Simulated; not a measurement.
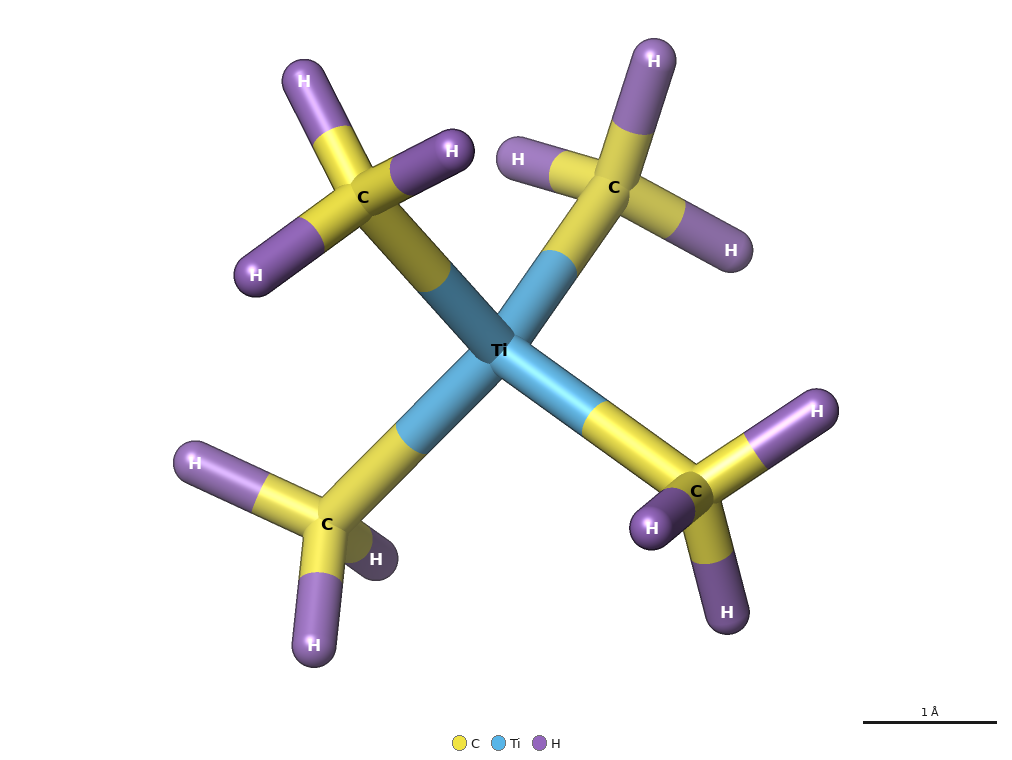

Starting geometry of the run.

Input:

```yaml
crystal:
  periodic: [false, false, false]
  atoms:
    - {symbol: C, position_ang: [-0.632290, 0.892708, -1.748727]}
    - {symbol: Ti, position_ang: [-0.001538, 0.000684, 0.002515]}
    - {symbol: C, position_ang: [1.994623, 0.425312, 0.311712]}
    - {symbol: C, position_ang: [-0.254590, -2.043081, -0.137631]}
    - {symbol: C, position_ang: [-1.112409, 0.725160, 1.584126]}
    - {symbol: H, position_ang: [-0.947101, 1.924649, -1.556858]}
    - {symbol: H, position_ang: [0.181293, 0.904731, -2.482727]}
    - {symbol: H, position_ang: [-1.478824, 0.340580, -2.172211]}
    - {symbol: H, position_ang: [2.230663, 0.381078, 1.381033]}
    - {symbol: H, position_ang: [2.230638, 1.429485, -0.058559]}
    - {symbol: H, position_ang: [2.623279, -0.300372, -0.216773]}
    - {symbol: H, position_ang: [0.452462, -2.558953, 0.521852]}
    - {symbol: H, position_ang: [-0.082110, -2.377186, -1.166992]}
    - {symbol: H, position_ang: [-1.273647, -2.320129, 0.155125]}
    - {symbol: H, position_ang: [-2.136201, 0.944321, 1.259935]}
    - {symbol: H, position_ang: [-1.150650, -0.015306, 2.391296]}
    - {symbol: H, position_ang: [-0.662698, 1.645817, 1.973284]}
basis:
  gaussian: {orbitals: "6-31G*"}
hamiltonian: {xc: {name: BLYP}, dispersion: d3bjatm}
md: {timestep: 0.5 fs, n_steps: 50, ensemble: nve, temperature: 1000, initial_velocities: maxwell_boltzmann, seed: 494}
```

It was started with:

```sh
dft run in.yaml --threads 2 --pin off --events-out ev --progress --plain --max-ram 32768MiB --backend cpu
```

Output (its end):

```
mean field -27453.94525653 eV, -1008.9138792248 hartree, gradient 2.4e-5 eV, S^2 0.000000; 1 other end points of the search recorded, 0 dependent functions left out
the calculation of the forces begins
reference -27453.94579247 eV, -1008.9138989203 hartree; 29, 29 occupied and 91, 91 virtual orbitals, 1614 factors
md step    50: t =    25.00 fs  T =   689.9 K  F+E_penalty+E_count = -27454.71462284 eV  E_kin = 1.337682 eV  conserved = -27453.37694054 eV  (34 SCF iters, 3 dispersion substeps)
Total energy: -27454.71515878 eV, -1008.9421726109 hartree
Atom 0 at    -0.632530     1.025144    -1.717992 Å, force    -0.601190     0.381238    -0.706522 eV/Å
Atom 1 at     0.020229    -0.030532    -0.006808 Å, force     0.271519     0.651638     0.470461 eV/Å
Atom 2 at     2.039243     0.304461     0.261972 Å, force    -0.441878    -0.292747     0.158810 eV/Å
Atom 3 at    -0.186100    -2.068292    -0.011862 Å, force     0.240802    -1.795461    -0.411401 eV/Å
Atom 4 at    -1.256924     0.820103     1.534492 Å, force     0.405353    -0.775016    -1.147341 eV/Å
Atom 5 at    -1.103201     1.922285    -1.159300 Å, force     0.093758    -1.058939    -0.706175 eV/Å
Atom 6 at    -0.017164     1.493275    -2.553989 Å, force    -0.217831    -0.605524     0.887716 eV/Å
Atom 7 at    -1.429507     0.373692    -2.251723 Å, force     0.638714     0.943647     0.789690 eV/Å
Atom 8 at     2.827935    -0.274795     0.724199 Å, force     0.191430    -0.839529     0.136864 eV/Å
Atom 9 at     2.036162     1.218067     0.819430 Å, force    -0.217998     1.360973     0.789855 eV/Å
Atom 10 at     2.341530     0.593119    -0.731380 Å, force     0.339037     0.122117    -1.095785 eV/Å
Atom 11 at     0.522664    -2.703432     0.640614 Å, force    -0.729503     0.972951    -0.647797 eV/Å
Atom 12 at    -0.087226    -2.484452    -1.071819 Å, force     0.046530     0.460081     0.739117 eV/Å
Atom 13 at    -1.226754    -2.332230     0.283838 Å, force     0.063974     0.075773     0.133984 eV/Å
Atom 14 at    -2.169538     0.371923     1.023344 Å, force     0.281435     0.731985     0.612067 eV/Å
Atom 15 at    -1.149719     0.403113     2.548856 Å, force    -0.021383     0.078864    -0.038318 eV/Å
Atom 16 at    -1.214642     1.931584     1.518301 Å, force    -0.342768    -0.412051     0.034776 eV/Å
Dipole moment:     0.000335    -0.004571    -0.038057 e Å
```

The calculation finished and met its thresholds.

Time and hardware: the run behind this (17 atoms in its input) took 3.1 min of wall time on 2 threads of AMD EPYC 7R13. The host was shared, and the program was a development build.
